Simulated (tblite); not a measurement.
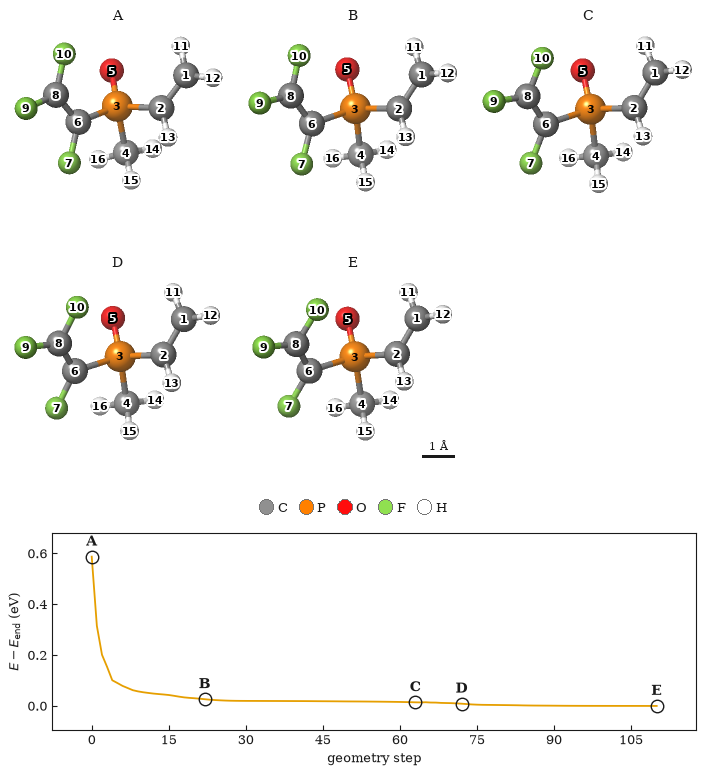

Frames of a relaxation of C₅H₆F₃OP, marked on the history of the run. A ball-and-stick model, seen from a free direction.

Computed with GFN2-xTB geometry optimisation, gas phase (tblite 0.8.0). 

### What happens along the run?

Over 110 geometry steps the energy falls by 0.588 eV. The atom that moves furthest after the best rigid fit is F10 (0.77 Å). Largest moves by element: F 0.77 Å, H 0.37 Å, C 0.21 Å, P 0.15 Å, O 0.13 Å. Some distances before and after: P3–C6 1.732 → 1.850 Å, P3–O5 1.503 → 1.462 Å, C2–P3 1.775 → 1.810 Å, C8–F9 1.350 → 1.322 Å. Among the angles between lasting bonds that change: O5–P3–C6 122.3° → 111.8°, F9–C8–F10 119.7° → 111.0°, C6–C8–F9 120.2° → 128.4°. Groups turn about P3–C6 by about 20°. From step 0 to 22: O5 moves most (0.25 Å), energy −0.561 eV. From step 22 to 63: F10 moves most (0.35 Å), energy −0.012 eV. From step 63 to 72: F10 moves most (0.21 Å), energy −0.005 eV. From step 72 to 110: F10 moves most (0.19 Å), energy −0.009 eV.

The GFN2-xTB geometry optimisation behind this (16 atoms in its input) took 0.82 s (wall time) on one thread of Arm Neoverse V1, with a peak memory of 0.18 GiB. The host was shared with other jobs.
